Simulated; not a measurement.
# Hf5Br: a trial structure relaxed, part 2 of 3

Aim: relax a trial structure of Hf5Br and see where it ends.

DFT PBE, scalar-relativistic, plane waves, PAW. The steps go on from the part before.

### 5 Relaxation on the finer mesh

The end of the coarse run is made exact in the group found at a tolerance of 0.06 Å and reduced to its primitive cell.

File input.yaml:

```yaml
crystal:
  lattice:
    - [7.5288486162, 0.0, 0.0]
    - [0.0, 7.5288486162, 0.0]
    - [0.0, 0.0, 2.997688594]
  atoms:
    - { symbol: Hf, position: [0.2563866761, 0.2563866761, 0.5] }
    - { symbol: Hf, position: [0.7436133239, 0.7436133239, 0.5] }
    - { symbol: Hf, position: [0.7436133239, 0.2563866761, 0.5] }
    - { symbol: Hf, position: [0.2563866761, 0.7436133239, 0.5] }
    - { symbol: Hf, position: [0.0, 0.0, 0.5] }
    - { symbol: Br, position: [0.5, 0.5, 0.5] }
basis:
  ecutwfc: 420
kpoints:
  mp_grid: { grid: [6, 6, 12] }
hamiltonian:
  xc: pbe
scf:
  occupations: { method: gaussian, width: 0.1 }
output:
  forces: true
  stress: true
  eigenvalues: true
  write_density: true
  write_potential: true
  elf: true
  volumetric_format: npy
relax:
  adjacent_minimum: "off"
  f_tol: 0.01
  max_steps: 80
  cell: { stress_tol: 0.05 }
```

Command:

```console
$ dft run input.yaml --threads 1 --pin off --max-ram 2560MiB --backend cpu --events-out ev --progress --plain --runs-dir out
```

The program printed:

```text
Warning: RAYON_NUM_THREADS=1 ignored (pool sized by the plan → 1); use --threads N
Engine: dft, aarch64-unknown-linux-gnu
Pseudopotentials: kind: paw
Pseudopotential: Hf, paw, valence charge 26, recommended cutoff 420 eV (normal), Hf.paw
Pseudopotential: Br, paw, valence charge 7, recommended cutoff 420 eV (normal), Br.paw
Functional definition: PBE
  parameter kappa = 0.804
  parameter beta = 0.06672455060314922
  exchange = pbe_x(kappa = kappa, mu = beta*pi^2/3)
  correlation = pbe_c(beta = beta)
Crystal: 6 atoms, lattice volume = 169.920 Å³
Basis set: ecut = 420 eV, 3307 PW (Γ), exchange–correlation on 108×108×48 points (8 copies of the dense FFT grid, shifted against one another)
Bands: 83, of which v1, the nominal top of the filled ones, is band 69 counted from 1 (68 counted from 0)
Symmetry: 16 space group operations
Space group: P4/mmm (ITA 123), of the structure as read, at distance tolerance 5.5e-5 Å
k-points: 70 of 432
Non-local potential: Hf, projectors of the file, l = 0: 3, l = 1: 2, l = 2: 2, l = 3: 3
Non-local potential: Br, projectors of the file, l = 0: 2, l = 1: 2, l = 2: 2
PAW form: soft (Blöchl's): semilocal exchange-correlation on the pseudo side does not see the compensation charge
PAW one-centre angular grid: Hf, 590 points (default); XC on 64 Gauss nodes
PAW one-centre angular grid: Br, 110 points (default); XC on 64 Gauss nodes
Initial density: superposition of atomic densities (neutral atoms: chi_scale 0, normalization atom), corrected by the library's trained network
Initial wavefunctions: pseudopotential atomic-orbital guess
Functional: x = pbe(κ = 0.804, μ = 0.2195149727645171), c = pbe(β = 0.06672455060314922)
SCF iter   1: F=—  HF=-81382.456141 eV  |F-HF|=—  |Δ(HF+E_count)|=         —  Δρ=6.23e-3  dr2=1.66e-1  ethr=1.77e-3  ⟨swp⟩=6.0  Hψ=19115  notcnv=0  defer=5
preconditioner: auto → LDOS  [metal: Δε(μ)=0.003 eV  Ē_g=16.748 eV  σ=0.100 eV  W_gap=0.02  n_scr=46 (ndim 8)  ℏωp=32.1 eV  f_vac=0.053  D(μ)=8.78/eV (n_scr^D=86)  β→1.0]
SCF iter   2: F=—  HF=-81382.437918 eV  |F-HF|=—  |Δ(HF+E_count)|=   1.82e-2  Δρ=3.18e-3  dr2=1.78e-2  ethr=1.21e-4  ⟨swp⟩=2.0  Hψ=9950  notcnv=0  defer=31
SCF iter   3: F=—  HF=-81382.437396 eV  |F-HF|=—  |Δ(HF+E_count)|=   5.22e-4  Δρ=1.14e-3  dr2=2.32e-3  ethr=1.30e-5  ⟨swp⟩=2.0  Hψ=10143  notcnv=0  defer=31
SCF iter   4: F=—  HF=-81382.436596 eV  |F-HF|=—  |Δ(HF+E_count)|=   8.01e-4  Δρ=6.04e-4  dr2=1.22e-3  ethr=1.69e-6  ⟨swp⟩=2.7  Hψ=10040  notcnv=0  defer=31
SCF iter   5: F=—  HF=-81382.436408 eV  |F-HF|=—  |Δ(HF+E_count)|=   1.88e-4  Δρ=2.19e-4  dr2=4.96e-5  ethr=8.89e-7  ⟨swp⟩=2.0  Hψ=9865  notcnv=0  defer=31
SCF iter   6: F=—  HF=-81382.436684 eV  |F-HF|=—  |Δ(HF+E_count)|=   2.76e-4  Δρ=8.83e-5  dr2=1.46e-5  ethr=3.62e-8  ⟨swp⟩=2.0  Hψ=9871  notcnv=0  defer=30
SCF iter   7: F=—  HF=-81382.436689 eV  |F-HF|=—  |Δ(HF+E_count)|=   4.87e-6  Δρ=2.53e-5  dr2=5.74e-7  ethr=1.07e-8  ⟨swp⟩=2.0  Hψ=9403  notcnv=0  defer=30
SCF iter   8: F=-81382.436690 eV  HF=-81382.436690 eV  |F-HF|=3.30e-8  |Δ(HF+E_count)|=   6.41e-7  Δρ=9.17e-6  dr2=9.23e-8  ethr=7.30e-11  ⟨swp⟩=14.4  Hψ=50120  notcnv=0
SCF 1 converged in 8 iterations: F = -81382.436690 eV  dr2 = 9.23e-8
  Residual-converged pass: ⟨swp⟩=1.0  Hψ=6093  notcnv=0  max |occ|·‖R‖ = 7.1e-9 eV (tolerance 1.0e-8 eV)  dr2=9.23e-8  dr2_onsite=7.88e-8  max |Δocc| = 2.5e-10
relax step   1: F+E_penalty+E_count = -81382.43668957 eV  Δ(F+E_penalty+E_count) = +0.000e0 eV  max|allowed force component| = 3.347e-2 eV/Å  Δτ_max = 0.0000 Å  P = +0.105 GPa  Ω = 169.920 Å³  (8 SCF iters, dr2 threshold 1.00e-7 eV, accepted)
Crystal: 6 atoms, lattice volume = 170.044 Å³
Basis set: ecut = 420 eV, 3321 PW (Γ), exchange–correlation on 108×108×48 points (8 copies of the dense FFT grid, shifted against one another)
Initial density: handed on by an earlier stage of this run
Initial wavefunctions: those handed on with the density
iter 1 solved again at ethr=7.03e-5 eV; its pass at ethr=3.10e-3 eV (dr2=9.63e-2 eV) is discarded
SCF iter   1: F=—  HF=-81382.446770 eV  |F-HF|=—  |Δ(HF+E_count)|=         —  Δρ=3.38e-3  dr2=9.75e-2  ethr=7.03e-5  ⟨swp⟩=2.0  Hψ=20598  notcnv=0
preconditioner: auto → LDOS  [metal: Δε(μ)=0.002 eV  Ē_g=16.725 eV  σ=0.100 eV  W_gap=0.01  n_scr=54 (ndim 8)  ℏωp=32.1 eV  f_vac=0.059  D(μ)=7.99/eV (n_scr^D=78)  β→1.0]
SCF iter   2: F=—  HF=-81382.438361 eV  |F-HF|=—  |Δ(HF+E_count)|=   8.41e-3  Δρ=1.78e-3  dr2=6.57e-3  ethr=7.03e-5  ⟨swp⟩=2.0  Hψ=6708  notcnv=0
SCF iter   3: F=—  HF=-81382.438041 eV  |F-HF|=—  |Δ(HF+E_count)|=   3.20e-4  Δρ=6.84e-4  dr2=1.96e-3  ethr=4.80e-6  ⟨swp⟩=2.0  Hψ=10354  notcnv=0
SCF iter   4: F=—  HF=-81382.437857 eV  |F-HF|=—  |Δ(HF+E_count)|=   1.84e-4  Δρ=3.02e-4  dr2=4.42e-4  ethr=1.43e-6  ⟨swp⟩=2.0  Hψ=10282  notcnv=0
SCF iter   5: F=—  HF=-81382.437807 eV  |F-HF|=—  |Δ(HF+E_count)|=   4.92e-5  Δρ=9.98e-5  dr2=8.10e-6  ethr=3.22e-7  ⟨swp⟩=2.0  Hψ=10331  notcnv=0
SCF iter   6: F=—  HF=-81382.438088 eV  |F-HF|=—  |Δ(HF+E_count)|=   2.80e-4  Δρ=4.55e-5  dr2=1.69e-6  ethr=5.91e-9  ⟨swp⟩=2.0  Hψ=10355  notcnv=0
SCF iter   7: F=-81382.438090 eV  HF=-81382.438089 eV  |F-HF|=2.32e-7  |Δ(HF+E_count)|=   1.87e-6  Δρ=1.67e-5  dr2=2.87e-7  ethr=2.94e-10  ⟨swp⟩=11.9  Hψ=47640  notcnv=0
SCF 2 converged in 7 iterations: F = -81382.438090 eV  dr2 = 2.87e-7
  Residual-converged pass: ⟨swp⟩=1.1  Hψ=6094  notcnv=0  max |occ|·‖R‖ = 7.0e-9 eV (tolerance 1.0e-8 eV)  dr2=2.87e-7  dr2_onsite=3.01e-9  max |Δocc| = 2.0e-10
relax step   2: F+E_penalty+E_count = -81382.43808961 eV  Δ(F+E_penalty+E_count) = -1.400e-3 eV  max|allowed force component| = 1.626e-2 eV/Å  Δτ_max = 0.0107 Å  P = +0.041 GPa  Ω = 170.044 Å³  energy of the carried Pulay correction = -2.108e-5 eV  (7 SCF iters, dr2 threshold 4.03e-7 eV, accepted)
Crystal: 6 atoms, lattice volume = 170.300 Å³
Basis set: ecut = 420 eV, 3305 PW (Γ), exchange–correlation on 108×108×48 points (8 copies of the dense FFT grid, shifted against one another)
iter 1 solved again at ethr=4.59e-6 eV; its pass at ethr=3.10e-3 eV (dr2=6.28e-3 eV) is discarded
SCF iter   1: F=—  HF=-81382.439717 eV  |F-HF|=—  |Δ(HF+E_count)|=         —  Δρ=1.09e-3  dr2=6.65e-3  ethr=4.59e-6  ⟨swp⟩=2.1  Hψ=23846  notcnv=0
preconditioner: auto → LDOS  [metal: Δε(μ)=0.006 eV  Ē_g=16.730 eV  σ=0.100 eV  W_gap=0.03  n_scr=46 (ndim 8)  ℏωp=32.1 eV  f_vac=0.059  D(μ)=8.50/eV (n_scr^D=86)  β→1.0]
SCF iter   2: F=—  HF=-81382.438904 eV  |F-HF|=—  |Δ(HF+E_count)|=   8.13e-4  Δρ=6.46e-4  dr2=7.21e-4  ethr=4.59e-6  ⟨swp⟩=2.0  Hψ=6911  notcnv=0
SCF iter   3: F=—  HF=-81382.438884 eV  |F-HF|=—  |Δ(HF+E_count)|=   1.99e-5  Δρ=2.12e-4  dr2=1.52e-4  ethr=5.26e-7  ⟨swp⟩=2.0  Hψ=10599  notcnv=0
SCF iter   4: F=—  HF=-81382.439142 eV  |F-HF|=—  |Δ(HF+E_count)|=   2.58e-4  Δρ=1.03e-4  dr2=3.68e-5  ethr=1.11e-7  ⟨swp⟩=2.0  Hψ=10324  notcnv=0
SCF iter   5: F=—  HF=-81382.439137 eV  |F-HF|=—  |Δ(HF+E_count)|=   5.43e-6  Δρ=3.46e-5  dr2=9.52e-7  ethr=2.69e-8  ⟨swp⟩=2.0  Hψ=10331  notcnv=0
SCF iter   6: F=-81382.439137 eV  HF=-81382.439137 eV  |F-HF|=1.29e-7  |Δ(HF+E_count)|=   5.16e-7  Δρ=1.46e-5  dr2=2.02e-7  ethr=2.93e-10  ⟨swp⟩=11.9  Hψ=52532  notcnv=0
SCF 3 converged in 6 iterations: F = -81382.439137 eV  dr2 = 2.02e-7
relax step   3: F+E_penalty+E_count = -81382.43913720 eV  Δ(F+E_penalty+E_count) = -1.048e-3 eV  max|allowed force component| = 3.965e-3 eV/Å  Δτ_max = 0.0034 Å  P = -0.049 GPa  Ω = 170.300 Å³  energy of the carried Pulay correction = -6.425e-5 eV  (6 SCF iters, dr2 threshold 4.01e-7 eV, accepted)
[... 11 lines left out ...]
relax step   4: F+E_penalty+E_count = -81382.43917459 eV  Δ(F+E_penalty+E_count) = -3.739e-5 eV  max|allowed force component| = 7.890e-4 eV/Å  Δτ_max = 0.0007 Å  P = +0.075 GPa  Ω = 169.955 Å³  energy of the carried Pulay correction = -5.911e-6 eV  (7 SCF iters, dr2 threshold 1.07e-8 eV, rejected (line search))
[... 12 lines left out ...]
relax step   5: F+E_penalty+E_count = -81382.43918761 eV  Δ(F+E_penalty+E_count) = -5.040e-5 eV  max|allowed force component| = 2.711e-6 eV/Å  Δτ_max = 0.0005 Å  P = -0.002 GPa  Ω = 170.167 Å³  energy of the carried Pulay correction = -4.184e-5 eV  (8 SCF iters, accepted)
Basis set: ecut = 420 eV, 3305 PW (Γ), exchange–correlation on 108×108×40 points (8 copies of the dense FFT grid, shifted against one another)
Initial wavefunctions: pseudopotential atomic-orbital guess (no wavefunctions were taken with the density)
iter 1 solved again at ethr=9.04e-8 eV; its pass at ethr=3.10e-3 eV (dr2=1.24e-4 eV) is discarded
SCF iter   1: F=—  HF=-81382.439209 eV  |F-HF|=—  |Δ(HF+E_count)|=         —  Δρ=3.37e-6  dr2=3.43e-9  ethr=9.04e-8  ⟨swp⟩=4.0  Hψ=37980  notcnv=0
eigensolver tolerance schedule: the retry pair's looser diagonalisation over-reported the residual by 36090.00 of it (diagonalisation noise at an unbounded share of the residual, at the tolerance the schedule requests for it); recorded, not acted on — ethr = c·dr2/N_el stays at c = 1.0e-1
preconditioner: auto → LDOS  [metal: Δε(μ)=0.015 eV  Ē_g=16.730 eV  σ=0.100 eV  W_gap=0.09  n_scr=46 (ndim 8)  ℏωp=32.1 eV  f_vac=0.059  D(μ)=8.40/eV (n_scr^D=78)  β→1.0]
SCF iter   2: F=—  HF=-81382.439245 eV  |F-HF|=—  |Δ(HF+E_count)|=   3.55e-5  Δρ=2.08e-6  dr2=4.98e-9  ethr=2.50e-12  ⟨swp⟩=4.3  Hψ=20217  notcnv=0
SCF iter   3: F=—  HF=-81382.439245 eV  |F-HF|=—  |Δ(HF+E_count)|=   5.78e-9  Δρ=9.50e-7  dr2=9.05e-10  ethr=2.50e-12  ⟨swp⟩=3.0  Hψ=12028  notcnv=0
SCF iter   4: F=-81382.439245 eV  HF=-81382.439245 eV  |F-HF|=2.91e-11  |Δ(HF+E_count)|=  3.93e-10  Δρ=2.43e-7  dr2=4.66e-11  ethr=1.00e-12  ⟨swp⟩=7.2  Hψ=38927  notcnv=0
SCF 6 converged in 4 iterations: F = -81382.439245 eV  dr2 = 4.66e-11
relax step   6: F+E_penalty+E_count = -81382.43924481 eV  Δ(F+E_penalty+E_count) = -5.720e-5 eV  max|allowed force component| = 1.665e-5 eV/Å  Δτ_max = 0.0000 Å  P = -0.002 GPa  Ω = 170.167 Å³  stress off target by 5.08e-3 GPa  SCF on the basis re-selected at this cell (its energy is not comparable with the rows above)  (4 SCF iters)
basis re-selected at this cell: Δ(F+E_penalty+E_count) = -5.720e-5 eV, ΔP = -0.000 GPa vs the last step (what re-selecting the basis moved, of the pressure what is left beyond the Pulay correction that the steps carried, after the strain that the cell walked since its last selection, with what the two solves' SCF thresholds leave and, on support functions, any second-order correction that the steps lacked; it is no measure of the basis error at this ecutwfc). The dense FFT grid was sized anew with the basis: this SCF ran on 54×54×20 points, the steps before it on 54×54×24, so part of this shift can come from that change (see relax.cell in the input reference). This SCF's stress stands 5.08e-3 GPa from its target on what of the cell is left free (relax.cell.stress_tol is 5.00e-2 GPa) and its largest allowed force component is 1.67e-5 eV/Å (relax.f_tol is 1.00e-2 eV/Å): within both
SCF converged after 4 iterations
Free energy (F): -81382.439245 eV
Harris-Foulkes:  -81382.439245 eV  (|F-HF|=2.91e-11)
Internal energy: -81382.397237 eV  (E = F + TS)
E sigma→0 (E₀):  -81382.418241 eV
Entropy (-TS):   -0.042008 eV (-7.001 meV/atom)
Fermi energy:    13.440544 eV
--- Per-component energies (eV) ---
  E_band       = -655.416031
  E_kinetic    = 2256.167066
  E_local      = -33382.817875  (includes V_loc(G=0)·N_el)
  E_nonlocal   = -6151.935969
  E_hartree    = 15474.781256
  E_xc         = -1760.502584
  E_vxc        = -1428.874333  (∫ρ·V_xc dr)
  E_paw        = -36883.803360  (= ΣΔE_a)
  E_vpaw       = 7102.482463  (= ΣTr[D̂ρ^β])
  E_aug_tail   = -0.000007  (compensation charges beyond the density's cutoff)
  E_ewald      = -20934.285764
  E_smearing   = -0.042008  (= −TS)
  E_closure    = 0.000000  (closes the sum)
  Σ components = -81382.439245   (vs F -81382.439245, Δ=0.00e0)
--- Forces (eV/Å), atoms counted from 1 ---
  atom   1  Hf    -0.00001665    -0.00001665     0.00000000
  atom   2  Hf     0.00001665     0.00001665    -0.00000000
  atom   3  Hf     0.00001665    -0.00001665     0.00000000
  atom   4  Hf    -0.00001665     0.00001665    -0.00000000
  atom   5  Hf     0.00000000     0.00000000     0.00000000
  atom   6  Br    -0.00000000    -0.00000000     0.00000000
  max |Σ_I F_I| component: 3.47e-18 eV/Å
--- Stress (GPa, compression-positive) ---
       -0.001195      -0.000000       0.000000
       -0.000000      -0.001195       0.000000
        0.000000       0.000000      -0.005081
  P = ⅓ Tr σ = -0.0025 GPa (-0.025 kbar)
--- Band table (eV; the first three rows and the last of 70) ---
  k-point 0: bands = ["-49.0043", "-49.0000", "-49.0000", "-48.9980", "-47.6741", "-17.9201", "-17.9201", "-17.8040", "-17.7677", "-17.7144", "-17.7144", "-17.6897", "-17.6852", "-17.2004", "-17.1910", "-17.1910", "-17.1865", "-16.2642", "-16.2642", "-16.1223", "-4.7643", "0.9908", "0.9932", "0.9932", "0.9961", "1.0188", "1.0188", "1.0211", "1.0236", "1.0249", "1.0249", "1.0258", "1.0267", "1.0325", "1.0377", "1.0377", "1.0495", "1.0498", "1.0523", "1.0523", "1.0552", "1.0563", "1.0563", "1.0601", "1.0641", "1.1088", "1.1121", "1.1121", "1.1140", "2.2879", "2.2879", "2.3400", "2.3411", "2.3449", "2.3721", "2.3721", "5.9722", "5.9722", "8.2157", "10.7788", "10.7788", "11.0387", "11.0741", "11.1650", "11.3536", "12.2347", "12.3644", "12.7059", "13.2362", "13.2362", "13.3988", "14.4582", "14.4582", "16.1491", "16.1491", "16.6598", "16.6598", "16.7775", "16.8712", "16.8958", "17.2061", "17.3262", "17.5716"]
  k-point 1: bands = ["-49.0015", "-48.9972", "-48.9972", "-48.9952", "-47.6712", "-17.9142", "-17.9142", "-17.7983", "-17.7625", "-17.7096", "-17.7096", "-17.6850", "-17.6802", "-17.2500", "-17.2400", "-17.2400", "-17.2352", "-16.2593", "-16.2593", "-16.1733", "-4.7055", "0.9928", "0.9953", "0.9953", "0.9982", "1.0191", "1.0191", "1.0215", "1.0219", "1.0231", "1.0231", "1.0241", "1.0269", "1.0335", "1.0388", "1.0388", "1.0484", "1.0506", "1.0513", "1.0513", "1.0544", "1.0590", "1.0590", "1.0629", "1.0668", "1.1038", "1.1072", "1.1072", "1.1091", "2.2908", "2.2908", "2.3343", "2.3399", "2.3439", "2.3723", "2.3723", "6.0418", "6.0418", "8.3934", "10.3828", "10.9869", "10.9869", "11.2986", "11.4195", "11.4838", "12.3775", "12.4417", "12.7924", "13.3097", "13.3097", "13.5650", "14.2298", "14.2298", "16.1061", "16.1061", "16.5687", "16.7363", "16.7441", "16.7441", "16.8888", "16.8989", "16.9805", "16.9805"]
  k-point 2: bands = ["-48.9938", "-48.9896", "-48.9896", "-48.9876", "-47.6631", "-17.8981", "-17.8981", "-17.7827", "-17.7483", "-17.6962", "-17.6962", "-17.6721", "-17.6667", "-17.3836", "-17.3720", "-17.3720", "-17.3664", "-16.3103", "-16.2459", "-16.2459", "-4.5383", "0.9978", "1.0006", "1.0006", "1.0039", "1.0163", "1.0178", "1.0178", "1.0191", "1.0199", "1.0199", "1.0232", "1.0275", "1.0368", "1.0422", "1.0422", "1.0455", "1.0487", "1.0487", "1.0522", "1.0532", "1.0664", "1.0664", "1.0705", "1.0743", "1.0914", "1.0950", "1.0950", "1.0970", "2.2991", "2.2991", "2.3196", "2.3368", "2.3410", "2.3727", "2.3727", "6.2361", "6.2361", "8.8445", "9.2125", "11.5126", "11.5126", "11.6068", "11.9422", "11.9515", "12.3984", "12.9233", "13.1436", "13.3463", "13.3463", "13.9170", "13.9170", "14.0672", "15.8526", "15.8526", "16.0798", "16.0878", "16.3097", "16.3097", "16.3773", "16.7016", "16.9122", "16.9122"]
  k-point 69: bands = ["-48.9595", "-48.9588", "-48.9581", "-48.9581", "-47.6301", "-17.8932", "-17.8907", "-17.8874", "-17.8874", "-17.8183", "-17.8183", "-17.6992", "-17.6656", "-17.6565", "-17.6565", "-17.6422", "-17.6296", "-16.8442", "-16.1891", "-16.1891", "-3.7104", "0.9929", "0.9935", "0.9935", "0.9943", "1.0144", "1.0144", "1.0160", "1.0181", "1.0234", "1.0234", "1.0268", "1.0303", "1.0372", "1.0384", "1.0384", "1.0397", "1.0513", "1.0580", "1.0580", "1.0602", "1.0634", "1.0636", "1.0636", "1.0660", "1.0995", "1.0995", "1.1030", "1.1143", "2.2698", "2.3236", "2.3295", "2.3352", "2.3352", "2.3741", "2.3741", "5.7073", "7.1903", "7.1903", "11.3286", "11.3286", "11.7921", "12.2410", "12.3553", "12.3553", "13.1130", "13.3173", "13.4535", "13.4907", "14.0740", "14.1111", "14.1926", "14.1926", "14.9906", "15.0357", "15.0357", "15.0606", "15.0606", "15.7103", "16.6161", "17.0960", "17.9151", "17.9151"]
--- Relaxed structure (5 steps of the walk, 4 accepted, 1 SCFs on fresh bases) ---
  F+E_penalty+E_count = -81382.43924481 eV   max|allowed force component| = 1.665e-5 eV/Å   (the final SCF, on the basis selected at the relaxed cell)
  cell:  # Å, volume = 170.1670 Å³
    - [7.5496808136538105, 7.19924901937827e-34, -1.7016406319948215e-33]
    - [-3.2723859178992134e-34, 7.5496808136538105, -6.544771835798427e-34]
    - [-4.690562744771738e-34, -2.6058682917717748e-34, 2.985508055958347]
  atoms:
    - { symbol: Hf, position: [0.2570241757103328, 0.2570241757103328, 0.5] }
    - { symbol: Hf, position: [0.7429758242896672, 0.7429758242896672, 0.5] }
    - { symbol: Hf, position: [0.7429758242896672, 0.2570241757103328, 0.5] }
    - { symbol: Hf, position: [0.2570241757103328, 0.7429758242896672, 0.5] }
    - { symbol: Hf, position: [-5.760254868998693e-20, -3.61326968454841e-34, 0.5] }
    - { symbol: Br, position: [0.5, 0.5, 0.5] }
```

It took 9.1 min on 1 thread of Arm Neoverse V1, shared host; peak memory 0.9 GiB.

The steps of the relaxation:

| step | E - E(step 1) (eV/cell) | largest force component (eV/Å) | pressure (GPa) | volume (Å³) |
| --- | --- | --- | --- | --- |
| 1 | 0.0000 | 0.0335 | 0.10 | 169.92 |
| 2 | -0.0014 | 0.0163 | 0.04 | 170.04 |
| 3 | -0.0024 | 0.0040 | -0.05 | 170.30 |
| 4 | -0.0025 | 0.0008 | 0.07 | 169.95 |
| 5 | -0.0025 | 0.0000 | 0.00 | 170.17 |
| 6 | -0.0026 | 0.0000 | 0.00 | 170.17 |

Step 1 is the start. Step 6 repeats the geometry before it on a plane-wave basis chosen anew for that cell, so its energy need not be comparable with the rows above. Step 4 was tried and not accepted.

|  | before | after | change |
| --- | --- | --- | --- |
| a (Å) | 7.529 | 7.550 | +0.3 % |
| b (Å) | 7.529 | 7.550 | +0.3 % |
| c (Å) | 2.998 | 2.986 | -0.4 % |
| volume (Å³/atom) | 28.32 | 28.36 | +0.1 % |
| shortest distance (Å) | 2.594 | 2.594 | 0.0 % |
| space group (0.01 Å) | P4/mmm | P4/mmm | same |

The run keeps the 16 symmetry operations of the start, so it could not have lowered the symmetry.

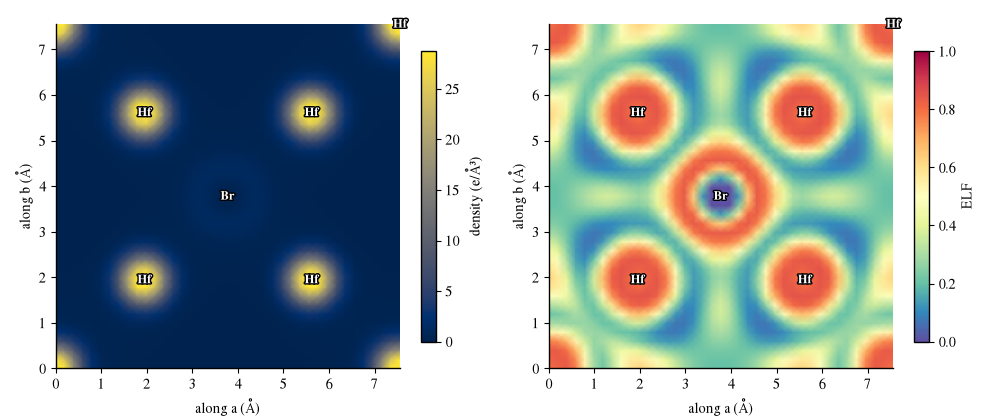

Density (left) and ELF (right) in a lattice plane of the grid's cell (edges 7.55 and 7.55 Å, at 0.500 of the third edge), which holds Hf and Br. Only atoms in the plane are labelled; the density scale stops at 28.72 e/Å³. Both are smooth fields of the valence electrons: close to the nuclei they are not physical.

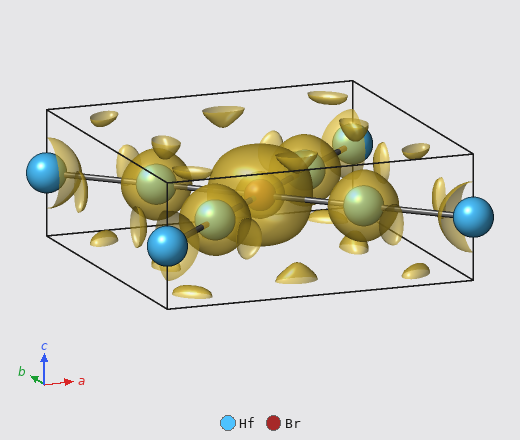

Surface of ELF = 0.56, drawn in one cell.

The highest ELF values outside the cores: 0.87 in the shell around Br, 0.8 Å from Br; 0.62 between the atoms, 1.9 Å from Hf.

(Part 2 of 3 ends here.)
